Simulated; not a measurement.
**How many bands does the GW gap of AlGaP2 (zincblende [001] superlattice) (P-4m2) need?**

Aim: see how the G0W0 gap of AlGaP2 (zincblende [001] superlattice) (P-4m2) on LDA moves with empty bands and screening cutoff, and what each rung costs.

Main program and level: unnamed code; G0W0 on LDA, plane waves, PAW.

The structure was built from a prototype and need not be the compound's stable phase.

### 1. Starting point

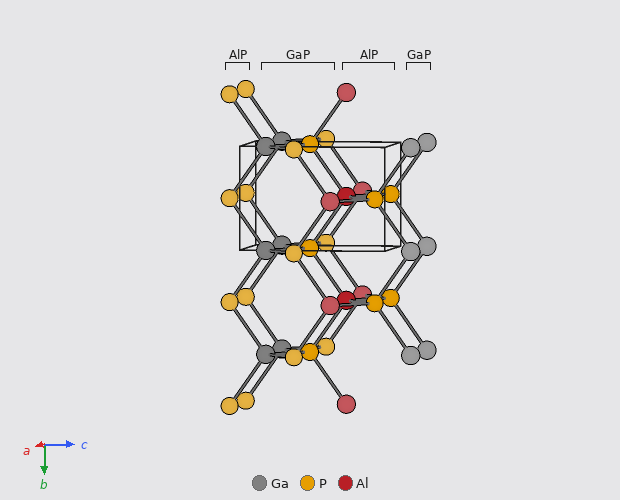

The cell as given, from the side, with the c axis across the page (gallium grey, phosphorus orange, aluminium red). 1×2×1 cells are drawn. Some periodic images of atoms are drawn too.

Structure file:

```cif
data_structure
_symmetry_space_group_name_H-M 'P-4m2'
_symmetry_Int_Tables_number 115
_cell_length_a 3.8318
_cell_length_b 3.8318
_cell_length_c 5.4048
_cell_angle_alpha 90.000
_cell_angle_beta 90.000
_cell_angle_gamma 90.000
_cell_volume 79.36
loop_
_atom_site_label
_atom_site_type_symbol
_atom_site_symmetry_multiplicity
_atom_site_Wyckoff_symbol
_atom_site_fract_x
_atom_site_fract_y
_atom_site_fract_z
_atom_site_occupancy
Ga1 Ga 1 a 0.00000 0.00000 0.00000 1
P1 P 2 g 0.50000 0.00000 0.24925 1
Al1 Al 1 c 0.50000 0.50000 0.50000 1
```

The structure was relaxed with LDA. The runs that relaxed it are not among those shown. The default PAW set here is soft_2. Its files were made with PBE.

### 2. 59 empty bands, screening to 48 eV

Now the one-shot GW correction: screening in the RPA, then the self-energy of the levels asked for.

File input.yaml:

```yaml
crystal:
  lattice:
    - [3.8317978724, 0.0, 0.0]
    - [0.0, 3.8317970841, 0.0]
    - [0.0, 0.0, 5.4048412169]
  atoms:
    - { symbol: Ga, position: [0.0, 0.0, 0.124988612] }
    - { symbol: P, position: [0.5, 0.0, 0.3742376891] }
    - { symbol: Al, position: [0.5, 0.5, 0.6249884889] }
    - { symbol: P, position: [0.0, 0.5, 0.8757393448] }
kpoints:
  mp_grid: { grid: [4, 4, 4] }
hamiltonian:
  xc: lda
scf:
  occupations: { method: fixed }
gw:
  n_empty_bands: 59
  ecut_chi: 48
  qp_bands: [v2, c2]
  qp_kpoints: band_edges
  screening: { model: contour_deformation }
```

The run is started by

```sh
$ dft run input.yaml --threads 3 --pin off --max-ram 92160MiB --backend cuda --events-out ev --progress --plain --runs-dir out --devices 1 --max-vram 13GiB  # rebuilt from the run's record
```

Numbers of over 12 decimals in the logs are rounded to 6 here.

The program printed:

```text
GPUs: using 1 of 1 available (devices: 1).
Engine: dft, x86_64-unknown-linux-gnu
Pseudopotentials: kind: paw
Pseudopotential: Ga, paw, valence charge 13, recommended cutoff 420 eV (normal), Ga.paw
Pseudopotential: P, paw, valence charge 5, recommended cutoff 420 eV (normal), P.paw
Pseudopotential: Al, paw, valence charge 3, recommended cutoff 420 eV (normal), Al.paw
Functional definition: SPW92
  exchange = slater_x
  correlation = pw_c
device memory: the entry about to start is reckoned to put 0.6 GiB on a device that reports 38.1 GiB free (of which the cap on the GPU budget leaves the run 13.0 GiB)
GPU FFT provider: cuFFT
GPU libraries: cuBLAS 13.8.2, cuFFT 12.4.0, cuSOLVER 12.3.4
Crystal: 4 atoms, lattice volume = 79.358 Å³
Basis set: ecut = 420 eV, 1523 PW (Γ)
Bands: 17, of which v1, the nominal top of the filled ones, is band 13 counted from 1 (12 counted from 0)
Symmetry: 8 space group operations
Space group: P-4m2 (ITA 115), of the structure as read, at distance tolerance 4.3e-5 Å
k-points: 18 of 64 (time reversal used)
Non-local potential: Ga, projectors of the file, l = 0: 2, l = 1: 2, l = 2: 3, l = 3: 1
Non-local potential: P, projectors of the file, l = 0: 2, l = 1: 2, l = 2: 2
Non-local potential: Al, projectors of the file, l = 0: 2, l = 1: 2, l = 2: 1
PAW form: soft (Blöchl's): semilocal exchange-correlation on the pseudo side does not see the compensation charge
PAW frozen core: Ga, regenerated for the run's functional, and the local potential with it (the file was generated under x = pbe(κ = 0.804, μ = 0.219515), c = pbe(β = 0.066725))
PAW frozen core: P, regenerated for the run's functional, and the local potential with it (the file was generated under x = pbe(κ = 0.804, μ = 0.219515), c = pbe(β = 0.066725))
PAW frozen core: Al, regenerated for the run's functional, and the local potential with it (the file was generated under x = pbe(κ = 0.804, μ = 0.219515), c = pbe(β = 0.066725))
PAW one-centre angular grid: Ga, 590 points (default); XC on 64 Gauss nodes
PAW one-centre angular grid: P, 110 points (default); XC on 64 Gauss nodes
PAW one-centre angular grid: Al, 110 points (default); XC on 64 Gauss nodes
Initial density: superposition of atomic densities (neutral atoms: chi_scale 0, normalization atom), corrected by the library's trained network
Initial wavefunctions: pseudopotential atomic-orbital guess
GPU buffer pool allocated for 29160 grid points (all kernels)
GPU transforms: local potential and band sums: pruned to the plane-wave sphere, on 25×25×40
Functional: x = slater, c = lda
SCF iter   1: F=—  HF=-5673.713467 eV  |F-HF|=—  |Δ(HF+E_count)|=         —  Δρ=5.14e-3  dr2=1.86e-2  ethr=1.77e-3  ⟨swp⟩=4.9  Hψ=1503  notcnv=0  defer=33
preconditioner: auto → none  [insulator: Δε(μ)=1.386 eV  Ē_g=12.343 eV  n_scr=14 (ndim 8)  ℏωp=21.3 eV  f_vac=0.000  ε∞_Penn≈4.0]
SCF iter   2: F=—  HF=-5673.705709 eV  |F-HF|=—  |Δ(HF+E_count)|=   7.76e-3  Δρ=2.37e-3  dr2=2.31e-3  ethr=7.14e-5  ⟨swp⟩=2.8  Hψ=617  notcnv=0  defer=36
SCF iter   3: F=—  HF=-5673.705276 eV  |F-HF|=—  |Δ(HF+E_count)|=   4.32e-4  Δρ=7.72e-4  dr2=7.43e-4  ethr=8.89e-6  ⟨swp⟩=2.8  Hψ=601  notcnv=0  defer=36
SCF iter   4: F=—  HF=-5673.705040 eV  |F-HF|=—  |Δ(HF+E_count)|=   2.36e-4  Δρ=2.87e-4  dr2=9.61e-5  ethr=2.86e-6  ⟨swp⟩=2.1  Hψ=581  notcnv=0  defer=35
SCF iter   5: F=—  HF=-5673.705020 eV  |F-HF|=—  |Δ(HF+E_count)|=   2.04e-5  Δρ=6.75e-5  dr2=4.83e-6  ethr=3.70e-7  ⟨swp⟩=2.3  Hψ=421  notcnv=0  defer=33
SCF iter   6: F=—  HF=-5673.705018 eV  |F-HF|=—  |Δ(HF+E_count)|=   1.43e-6  Δρ=1.69e-5  dr2=2.05e-7  ethr=1.86e-8  ⟨swp⟩=2.2  Hψ=538  notcnv=0  defer=33
SCF iter   7: F=-5673.705018 eV  HF=-5673.705018 eV  |F-HF|=2.28e-9  |Δ(HF+E_count)|=   2.30e-9  Δρ=3.85e-6  dr2=9.10e-9  ethr=3.85e-10  ⟨swp⟩=7.8  Hψ=1518  notcnv=0
SCF 1 converged in 7 iterations: F = -5673.705018 eV  dr2 = 9.10e-9
  greatest PAW one-centre occupation: 0.994 electrons in one spin orbital (limit 2), on the Ga atom at site 0 (counted from 0), in its partial waves of l = 2
device memory: the entry about to start is reckoned to put 0.7 GiB on a device that reports 38.0 GiB free (of which the cap on the GPU budget leaves the run 13.0 GiB)
NSCF: frozen V_eff on 18 k-points, pencils in batches of 32, up to order 68
the band table was solved once the SCF had ended and its energy, with any forces and stress, was formed, with the checks that follow a solve (1689 applications of the Hamiltonian). They found nothing against the state; the energy, forces and stress were not computed again (output.eigenvalues in the input reference)
device memory: the entry about to start is reckoned to put 1.8 GiB on a device that reports 34.3 GiB free (of which the cap on the GPU budget leaves the run 13.0 GiB)
NSCF: frozen V_eff on 18 k-points
G₀W₀ screening: q 1/18
[... further progress lines ...]
SCF converged after 7 iterations
Free energy (F): -5673.705018 eV
Harris-Foulkes:  -5673.705018 eV  (|F-HF|=2.28e-9)
Internal energy: -5673.705018 eV  (E = F + TS)
E sigma→0 (E₀):  -5673.705018 eV
Fermi energy:    6.115654 eV
--- Per-component energies (eV) ---
  E_band       = -63.659458
  E_kinetic    = 282.462543
  E_local      = -2578.416347  (includes V_loc(G=0)·N_el)
  E_nonlocal   = 509.078045
  E_hartree    = 1184.619478
  E_xc         = -231.517812
  E_vxc        = -210.947670  (∫ρ·V_xc dr)
  E_paw        = -3436.771264  (= ΣΔE_a)
  E_vpaw       = -435.077288  (= ΣTr[D̂ρ^β])
  E_aug_tail   = -0.000115  (compensation charges beyond the density's cutoff)
  E_ewald      = -1405.178445
  E_core_change = 2.018899  (= ΣΔE_core)
  E_smearing   = -0.000000  (= −TS)
  E_closure    = 0.000000  (closes the sum)
  Σ components = -5673.705018   (vs F -5673.705018, Δ=0.00e0)
--- Band table (eV; the first three rows and the last of 18) ---
  k-point 0: bands = [... 9 lower, 3.6282, 6.0683, 6.1157, 6.1157, 7.5903, 7.8318, 8.9224, 10.2442]
  k-point 1: bands = [... 9 lower, 3.8670, 4.7992, 5.5395, 5.5395, 7.6925, 8.5882, 9.5500, 10.0324]
  k-point 2: bands = [... 9 lower, 4.4185, 4.4185, 4.7218, 4.7218, 8.2708, 8.6177, 9.9298, 9.9629]
  k-point 17: bands = [... 9 lower, 2.4842, 2.7281, 2.8567, 2.8567, 10.5031, 10.5031, 11.2771, 11.8146]
--- G₀W₀: contour deformation, 6 samples at zero and on the imaginary axis and 1 off it, 64 q-points, 59 empty bands' worth ---
  eigenvalues of the whole cell's RPA ε∞ on this k-mesh (on a slab, of 1 + 4πα/V) = 10.2808, 12.2616, 12.2616; static W/v taken at q = 0 is 0.084088
  bands read: the sum over 72 bands ends inside a degenerate multiplet in 1 slot, whose members it reads at an even weight; the widest, k=17: bands 72 to 73 (counted from 1) at 1/2 each
  gw.qp_kpoints: band_edges: 8 of 18 stored k-points solved, in 1 pass; an edge of the gap read off the rows below is read off those points alone
    valence top: of the k-points left out ik 7 came nearest to being solved in a further pass, in band 13 (counted from 1, as in the quasiparticle table): it holds the edge there only if its correction is more favourable than any solved in that band by at least 1.020 eV; those differ by 0.208 eV
    conduction bottom: of the k-points left out ik 2 came nearest to being solved in a further pass, in band 14 (counted from 1, as in the quasiparticle table): it holds the edge there only if its correction is more favourable than any solved in that band by at least 0.736 eV; those differ by 0.468 eV
    ik  band        ε_KS         Σx   Σc(E_QP)       V_xc       Z   E_QP_lin       E_QP  E_QP is
     0    12      6.1157   -16.6773     1.8486   -14.8945  0.7692     6.1814     6.1815  root
     0    13      6.1157   -16.6773     1.8486   -14.8945  0.7692     6.1814     6.1815  root
     0    14      7.5903    -6.6292    -3.5626   -10.6920  0.7898     8.0932     8.0904  root
     0    15      7.8318    -8.0301    -3.6146   -12.5010  0.7861     8.6969     8.6880  root
     1    12      5.5395   -16.2860     1.9701   -14.3362  0.7650     5.5597     5.5597  root
     1    13      5.5395   -16.2860     1.9701   -14.3362  0.7650     5.5597     5.5597  root
     1    14      7.6925    -6.6683    -3.5987   -10.9067  0.7887     8.3369     8.3322  root
     1    15      8.5882    -6.8657    -3.8382   -11.3883  0.7839     9.2789     9.2726  root
     3    12      4.8762   -15.6161     1.9608   -13.6611  0.7616     4.8820     4.8820  root
     3    13      5.9001   -16.6454     1.9313   -14.7719  0.7673     5.9578     5.9579  root
     3    14      8.2310    -6.7522    -3.7415   -11.1520  0.7865     8.8947     8.8892  root
     3    15      9.7067    -8.5045    -4.1437   -13.6453  0.7687    10.7199    10.7037  root
     4    12      5.5465   -16.2262     1.8673   -14.4093  0.7668     5.5968     5.5969  root
     4    13      5.5469   -16.4499     2.0179   -14.4594  0.7647     5.5743     5.5743  root
     4    14      8.4269    -7.8202    -3.7405   -12.3888  0.7840     9.2640     9.2550  root
     4    15      8.9149    -7.1473    -3.8935   -11.8096  0.7810     9.6919     9.6837  root
     8    12      5.1585   -16.6159     2.0865   -14.5652  0.7644     5.1943     5.1943  root
     8    13      5.2033   -16.3836     1.9667   -14.4525  0.7652     5.2388     5.2388  root
     8    14      7.7743    -8.9813    -3.5230   -13.4712  0.7856     8.7523     8.7412  root
     8    15      8.7882    -7.9581    -3.8214   -12.5856  0.7826     9.6027     9.5942  root
    11    12      5.0308   -16.0584     2.0583   -14.0094  0.7618     5.0402     5.0402  root
    11    13      5.1066   -16.2838     2.0411   -14.2505  0.7628     5.1144     5.1144  root
    11    14      9.2664    -7.5276    -3.9330   -12.3155  0.7773    10.1323    10.1213  root
    11    15      9.6943    -6.8878    -3.9788   -11.6354  0.7799    10.4717    10.4630  root
    13    12      4.2717   -15.8657     2.3754   -13.4142  0.7516     4.1956     4.1957  root
    13    13      4.2727   -16.0436     2.2580   -13.7479  0.7556     4.2350     4.2350  root
    13    14      8.3576    -6.9530    -3.6511   -11.3198  0.7865     9.0796     9.0733  root
    13    15      8.8289    -6.4880    -3.7953   -10.8977  0.7855     9.4482     9.4433  root
    15    12      3.6398   -15.8564     2.5419   -13.2233  0.7455     3.5485     3.5487  root
    15    13      3.7041   -15.7916     2.6498   -12.9999  0.7423     3.5618     3.5621  root
    15    14      7.5350    -6.2070    -3.5159   -10.2214  0.7925     8.0362     8.0335  root
    15    15      7.5350    -6.2070    -3.5159   -10.2214  0.7925     8.0362     8.0335  root
```

Elapsed: 11 s, on 1 × NVIDIA H100 80GB HBM3 (shared by 6 runs) with 3 threads of AMD EPYC 7R13 (Zen 3), shared host; peak memory 1 GiB; 12 s of CPU time.

Numbers from this step:

* bands summed: 72
* RPA ε∞ on this mesh (eigenvalues): 10.28, 12.26, 12.26
* plane waves in the screening matrix: 59
* q-points in the mesh: 64
* G0W0 gap on the mesh: 1.852 eV
* k of the valence top: 0, 0, 0
* k of the conduction bottom: -0.5, -0.5, 0
* starting gap on the mesh: 1.419 eV
* Z at the valence top: 0.7692
* Z at the conduction bottom: 0.7925
* least direct G0W0 gap on the computed points: 1.909 eV

The gap on the mesh goes from 1.42 eV to 1.85 eV, a correction of +0.43 eV. Between the two edge states, bare exchange in place of the xc potential would open the gap by 5.80 eV, and correlation takes back 5.36 eV.

### 3. 236 empty bands, screening to 120 eV

Bands and screening cutoff are moved together, since each hides the error of the other.

Changes to input.yaml since step 2:

```diff
@@ -17,4 +17,4 @@
 gw:
-  n_empty_bands: 59
-  ecut_chi: 48
+  n_empty_bands: 236
+  ecut_chi: 120.0
   qp_bands: [v2, c2]
```

The program printed:

```text
GPUs: using 1 of 1 available (devices: 1).
[...]
GPU FFT provider: cuFFT
GPU libraries: cuBLAS 13.8.2, cuFFT 12.4.0, cuSOLVER 12.3.4
Crystal: 4 atoms, lattice volume = 79.358 Å³
Basis set: ecut = 420 eV, 1523 PW (Γ)
Bands: 17, of which v1, the nominal top of the filled ones, is band 13 counted from 1 (12 counted from 0)
[... 1 set-up line as in the run before ...]
[...]
k-points: 18 of 64 (time reversal used)
[...]
GPU buffer pool allocated for 29160 grid points (all kernels)
[...]
SCF iter   1: F=—  HF=-5673.713467 eV  |F-HF|=—  |Δ(HF+E_count)|=         —  Δρ=5.14e-3  dr2=1.86e-2  ethr=1.77e-3  ⟨swp⟩=4.9  Hψ=1503  notcnv=0  defer=33
[...]
SCF iter   7: F=-5673.705018 eV  HF=-5673.705018 eV  |F-HF|=2.28e-9  |Δ(HF+E_count)|=   2.30e-9  Δρ=3.85e-6  dr2=9.10e-9  ethr=3.85e-10  ⟨swp⟩=7.8  Hψ=1518  notcnv=0
SCF 1 converged in 7 iterations: F = -5673.705018 eV  dr2 = 9.10e-9
[...]
NSCF: frozen V_eff on 18 k-points, pencils in batches of 32, up to order 68
[...]
NSCF: frozen V_eff on 18 k-points
G₀W₀ screening: q 1/18
[... further progress lines ...]
SCF converged after 7 iterations
Free energy (F): -5673.705018 eV
[...]
Internal energy: -5673.705018 eV  (E = F + TS)
E sigma→0 (E₀):  -5673.705018 eV
Fermi energy:    6.115654 eV
[...]
--- Band table (eV; the first three rows and the last of 18) ---
  k-point 0: bands = [... 9 lower, 3.6282, 6.0683, 6.1157, 6.1157, 7.5903, 7.8318, 8.9224, 10.2442]
  k-point 1: bands = [... 9 lower, 3.8670, 4.7992, 5.5395, 5.5395, 7.6925, 8.5882, 9.5500, 10.0324]
  k-point 2: bands = [... 9 lower, 4.4185, 4.4185, 4.7218, 4.7218, 8.2708, 8.6177, 9.9298, 9.9629]
  k-point 17: bands = [... 9 lower, 2.4842, 2.7281, 2.8567, 2.8567, 10.5031, 10.5031, 11.2771, 11.8146]
[...]
0    12      6.1157   -16.6773     1.3547   -14.8945  0.7622     5.6856     5.6875  root
     0    13      6.1157   -16.6773     1.3547   -14.8945  0.7622     5.6856     5.6875  root
     0    14      7.5903    -6.6292    -3.8092   -10.6920  0.7876     7.8445     7.8438  root
     0    15      7.8318    -8.0301    -4.0090   -12.5010  0.7827     8.2960     8.2937  root
     1    12      5.5395   -16.2860     1.5095   -14.3362  0.7589     5.0968     5.0991  root
     1    13      5.5395   -16.2860     1.5095   -14.3362  0.7589     5.0968     5.0991  root
     1    14      7.6925    -6.6683    -3.9005   -10.9067  0.7864     8.0316     8.0304  root
     1    15      8.5882    -6.8657    -4.1511   -11.3883  0.7810     8.9615     8.9597  root
[...]
15    12      3.6398   -15.8564     2.1386   -13.2233  0.7406     3.1406     3.1453  root
    15    13      3.7041   -15.7916     2.2553   -12.9999  0.7375     3.1621     3.1677  root
    15    14      7.5350    -6.2070    -3.7637   -10.2214  0.7905     7.7864     7.7857  root
    15    15      7.5350    -6.2070    -3.7637   -10.2214  0.7905     7.7864     7.7857  root
```

Run time: 20 s. Hardware: 1 × NVIDIA H100 80GB HBM3 (shared by 6 runs) with 3 threads; peak memory 1.3 GiB.

This step gave:

* bands summed: 249
* RPA ε∞ on this mesh (eigenvalues): 10.10, 12.04, 12.04
* plane waves in the screening matrix: 229
* q-points in the mesh: 64
* G0W0 gap on the mesh: 2.098 eV
* k of the valence top: 0, 0, 0
* k of the conduction bottom: -0.5, -0.5, 0
* starting gap on the mesh: 1.419 eV
* Z at the valence top: 0.7622
* Z at the conduction bottom: 0.7905
* least direct G0W0 gap on the computed points: 2.156 eV

Against the run with 4×4×4 mesh, 59 empty bands, screening to 48 eV, the gap moves by +0.25 eV.

### 4. The runs together

Times are wall times on 1 × NVIDIA H100 80GB HBM3 (shared by 6 runs) with 3 threads of AMD EPYC 7R13 (Zen 3), shared host, good to a factor of about two.

```tsv
mesh	files	frequency	bands summed	cutoff (eV)	start (eV)	G0W0 (eV)	time	host memory (GiB)
4×4×4	default PAW	contour deformation	72	48	1.419	1.852	11 s	1.0
4×4×4	default PAW	contour deformation	249	120	1.419	2.098	20 s	1.3
```

How the two edges are built up, in eV (the quasiparticle level is the starting level plus Σx plus Σc less Vxc):

```tsv
run	edge	start	Σx	Σc	Vxc	Z	QP
72 bands	valence top	6.12	-16.68	1.85	-14.89	0.77	6.18
72 bands	conduction bottom	7.54	-6.21	-3.52	-10.22	0.79	8.03
249 bands	valence top	6.12	-16.68	1.35	-14.89	0.76	5.69
249 bands	conduction bottom	7.54	-6.21	-3.76	-10.22	0.79	7.79
```

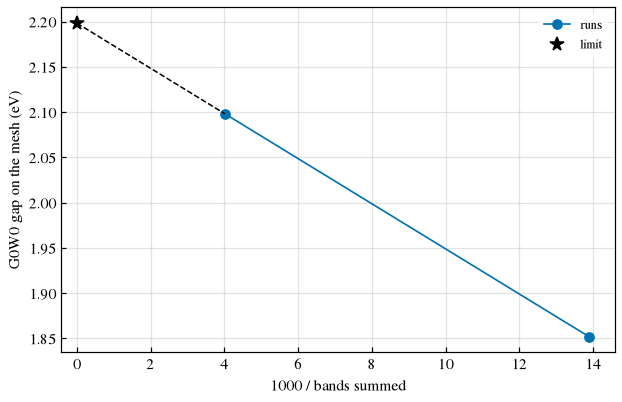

The gap against one over the number of bands; the dashed line carries the two highest rungs to the limit.

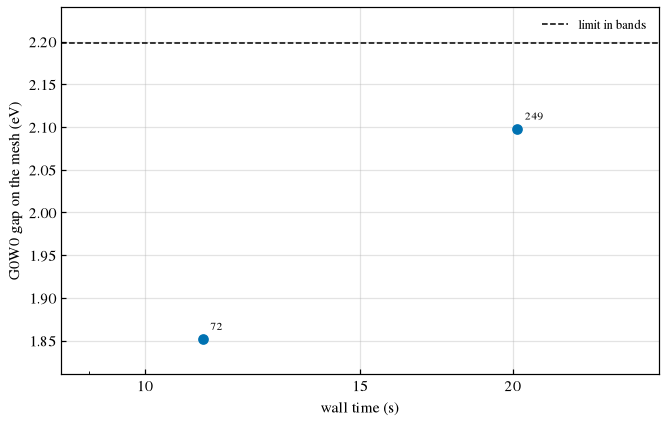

Result against wall time.

### 5. Outcome

```
72 bands, 48 eV                     : 1.852 eV
249 bands, 120 eV                   : 2.098 eV
estimated limit in bands and cutoff : 2.20 eV
mesh and start                      : 4×4×4, LDA
```

**Reading.** A line in one over the bands through the two rungs gives 2.20 eV, +0.10 eV from the top rung; with two points alone it is an unchecked estimate. The rungs stand 0.35 eV (72 bands) and 0.10 eV (249 bands) from it. From 72 to 249 bands the gap moves by +0.25 eV. Σc changes by −0.49 eV at the valence top and −0.25 eV at the conduction bottom, so both edges matter. The 4×4×4 mesh is coarse for this cell (its supercell is 15 Å along the shortest edge). The RPA ε∞ on it, from the LDA start, is 10.10 and 12.04; such meshes misread the long-range screening, most where the gap is narrow. The many-body steps are scalar-relativistic: spin-orbit coupling is not in them.

[Paths, hosts, dates, memory and timing lines, banners, echoed tables and standing remarks are left out of the program output.]

[Logs are printed without paths, hosts, clocks, repeated set-up lines and the standing remarks that a program may print on its own settings, such as how far it seeks lower states.]

[Runs of the session that timed out or met a known fault of the program may be left out.]

[Cells called generated may have been cut or substituted from an entry of the Crystallography Open Database or the Materials Project.]

[Hosts, paths, dates, database ids (printed as entryN), source tags and the programs' standing remarks are cut or masked in the printed files.]
